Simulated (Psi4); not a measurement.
**AlH (SMILES [AlH]): HSE06/def2-TZVPPD**

What is the vertical ionisation energy of AlH at HSE06/def2-TZVPPD? 

The results are computed with Psi4 1.11.

1 further run of the same task is left out (set aside as unsound or not needed).

## 1. The structure to begin with

The species is AlH (2 atoms), meant as a singlet with charge 0. As SMILES, `[AlH]`. Geometry: relaxed at PBE0-D4/def2-TZVP.

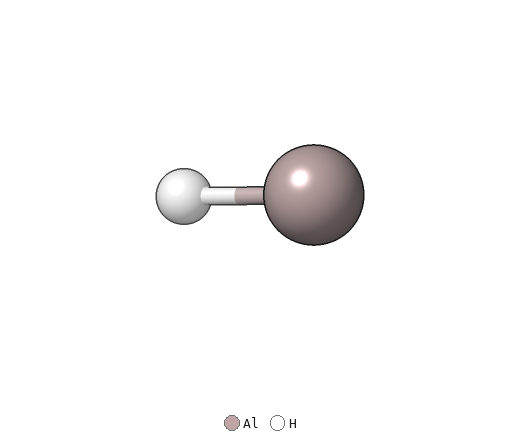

The structure, seen from a chosen angle (aluminium light grey, hydrogen white).

## 2. The energy at HSE06/def2-TZVPPD

Input file input.inp:

```
memory 1600 MB

molecule geom {
  0 1
  Al
  H 1 R2

  R2 = 1.66475
  symmetry c1
  no_reorient
  no_com
}

set basis def2-TZVPPD
set reference rks
set puream true
set e_convergence 1e-09
set d_convergence 1e-08
set scf_type pk
set dft_radial_points 99
set dft_spherical_points 590

result, w = energy("hse06", return_wfn=True)
print_variables()
```

The run is started by

```console
$ psi4 input.inp input.out -n 1
```

input.out:

```text
[...]
  Running in c1 symmetry.
[...]
  Nuclear repulsion =    4.132334427817991
[...]
  Multiplicity = 1
[...]
  Nalpha       = 7
  Nbeta        = 7
[...]
    Number of basis functions: 65
[...]
   @RKS iter   1:  -242.85230389100627   -3.31663e-01   3.54677e-03 ADIIS/DIIS
[...]
   @RKS iter   8:  -242.87533929189686   -5.08749e-12   1.75084e-09 DIIS
[...]
    Orbital Energies [Eh]
    ---------------------
    Doubly Occupied:
       1A    -56.155676     2A     -4.175219     3A     -2.706416
       4A     -2.706416     5A     -2.699061     6A     -0.359573
       7A     -0.199941
[...]
  @RKS Final Energy:  -242.87533929189686
   => Energetics <=
    Nuclear Repulsion Energy =              4.1323344278179910
    One-Electron Energy =                -345.6774410719195885
    Two-Electron Energy =                 113.1210575497413231
    DFT Exchange-Correlation Energy =     -14.4512901975365651
    Empirical Dispersion Energy =           0.0000000000000000
    VV10 Nonlocal Energy =                  0.0000000000000000
    Total Energy =                       -242.8753392918968643
[...]
 Multipole Moments:
 ------------------------------------------------------------------------------------
     Multipole            Electronic (a.u.)      Nuclear  (a.u.)        Total (a.u.)
 ------------------------------------------------------------------------------------
 L = 1.  Multiply by 2.5417464519 to convert [e a0] to [Debye]
 Dipole X            :          0.0000000            0.0000000            0.0000000
 Dipole Y            :         -0.0000000            0.0000000           -0.0000000
 Dipole Z            :         -1.6143580            1.5600499           -0.0543082
 Magnitude           :                                                    0.0543082
[...]
```

Wall time 13 s (1 thread of Intel Xeon Platinum 8259CL at 2.50GHz (Skylake/Cascade Lake), shared host); peak memory 0.47 GiB.

## 3. The doublet cation: energy and gradient at UHSE06/def2-TZVPPD

Input file alh.xyz:

```xyz
2
AlH
Al     0.000000     0.000000    -0.025640
H      0.000000     0.000000     1.639110
```

Input file alh.py:

```python
import psi4

psi4.set_memory('1600 MB')
psi4.set_num_threads(1)
psi4.set_output_file('run.log', False)

with open('alh.xyz') as f:
    atoms = ''.join(f.readlines()[2:])
mol = psi4.geometry('1 2\n' + atoms + 'symmetry c1\nno_reorient\nno_com')

psi4.set_options({
    'reference': 'uks',
    'puream': True,
    'e_convergence': 1e-09,
    'd_convergence': 1e-08,
    'scf_type': 'pk',
    'dft_radial_points': 99,
    'dft_spherical_points': 590,
    'maxiter': 100,
})

e_tot, wfn = psi4.gradient("hse06/def2-TZVPPD", return_wfn=True)
psi4.oeprop(wfn, "MULLIKEN_CHARGES", "QUADRUPOLE", "MAYER_INDICES", title="HSE06")
print('gradient / Eh bohr^-1')
print(e_tot.np.round(6))
print(f'energy = {wfn.energy():.10f} Eh')
```

The run is started by

```console
$ python alh.py
```

run.log:

```text
[...]
  Running in c1 symmetry.
[...]
  Nuclear repulsion =    4.132334427817991
[...]
  Multiplicity = 2
[...]
  Nalpha       = 7
  Nbeta        = 6
[...]
    Number of basis functions: 65
[...]
   @UKS iter   1:  -242.55361535937391   -3.29747e-02   2.95908e-03 ADIIS/DIIS
[...]
   @UKS iter  10:  -242.57657724135890   -2.44427e-12   2.90697e-09 DIIS
[...]
   @S^2 Observed:                7.609978921E-01
[...]
    Orbital Energies [Eh]
    ---------------------
    Alpha Occupied:
       1A    -56.487127     2A     -4.502512     3A     -3.032566
       4A     -3.032566     5A     -3.028735     6A     -0.655797
       7A     -0.504151
    Alpha Virtual:
       8A     -0.327918     9A     -0.327918    10A     -0.204108
      11A     -0.142517    12A     -0.125817    13A     -0.125817
      14A     -0.109467    15A     -0.109467    16A     -0.077616
      17A     -0.029715    18A     -0.010723    19A     -0.010723
      20A      0.019747    21A      0.019747    22A      0.038113
      23A      0.038114    24A      0.047578    25A      0.079238
[...]
  @UKS Final Energy:  -242.57657724135890
   => Energetics <=
    Nuclear Repulsion Energy =              4.1323344278179910
    One-Electron Energy =                -341.3100609007321395
    Two-Electron Energy =                 108.8559513498551468
    DFT Exchange-Correlation Energy =     -14.2548021182998550
    Empirical Dispersion Energy =           0.0000000000000000
    VV10 Nonlocal Energy =                  0.0000000000000000
    Total Energy =                       -242.5765772413588763
[...]
  -Total Gradient:
     Atom            X                  Y                   Z
    ------   -----------------  -----------------  -----------------
       1        0.000000000000     0.000000000000    -0.007869975888
       2       -0.000000000000    -0.000000000000     0.007872908922
[...]
 Multipole Moments:
 ------------------------------------------------------------------------------------
     Multipole            Electronic (a.u.)      Nuclear  (a.u.)        Total (a.u.)
 ------------------------------------------------------------------------------------
 L = 1.  Multiply by 2.5417464519 to convert [e a0] to [Debye]
 Dipole X            :          0.0000000            0.0000000            0.0000000
 Dipole Y            :          0.0000000            0.0000000            0.0000000
 Dipole Z            :         -2.5251107            2.4675855           -0.0575252
 Magnitude           :                                                    0.0575252
 L = 2.  Multiply by 1.3450342976 to convert [e a0^2] to [Debye ang]
 Quadrupole XX       :         -5.9348492            0.0000000           -5.9348492
 Quadrupole XY       :          0.0000000            0.0000000            0.0000000
[...]
  Mulliken Charges: (a.u.)
   Center  Symbol    Alpha    Beta     Spin     Total
       1    AL     6.33498  5.68628  0.64870  0.97874
       2     H     0.66502  0.31372  0.35130  0.02126
   Total alpha =  7.00000, Total beta =  6.00000, Total charge =  1.00000
  Mayer Bond Indices:
  Total Bond Index:
  Irrep: 1 Size: 2 x 2
                 1                   2
[...]
```

On the terminal:

```text
gradient / Eh bohr^-1
[[ 0.        0.       -0.00787 ]
 [-0.       -0.        0.007873]]
energy = -242.5765772414 Eh
```

Wall time 20 s (1 thread of Intel Xeon Platinum 8259CL at 2.50GHz (Skylake/Cascade Lake), shared host); peak memory 0.46 GiB.

## 4. What came out

At HSE06/def2-TZVPPD:

```
                                          quantity          value
                         singlet AlH: total energy  -242.87534 Eh
                        singlet AlH: dipole moment         0.14 D
                          singlet AlH: HOMO energy       -5.44 eV
                          singlet AlH: LUMO energy       -2.17 eV
                        singlet AlH: HOMO–LUMO gap        3.27 eV
                      doublet cation: total energy  -242.57658 Eh
doublet cation: HOMO energy (highest over α and β)      -13.72 eV
 doublet cation: LUMO energy (lowest over α and β)      -10.77 eV
                              doublet cation: ⟨S²⟩          0.761
          doublet cation: largest force on an atom     0.405 eV/Å
vertical ionisation energy (to the doublet cation)       8.130 eV
```

What this shows: The vertical ionisation energy comes to 8.13 eV (784 kJ/mol). −ε(HOMO) before ionisation, 5.44 eV, is 2.69 eV below this ionisation energy.
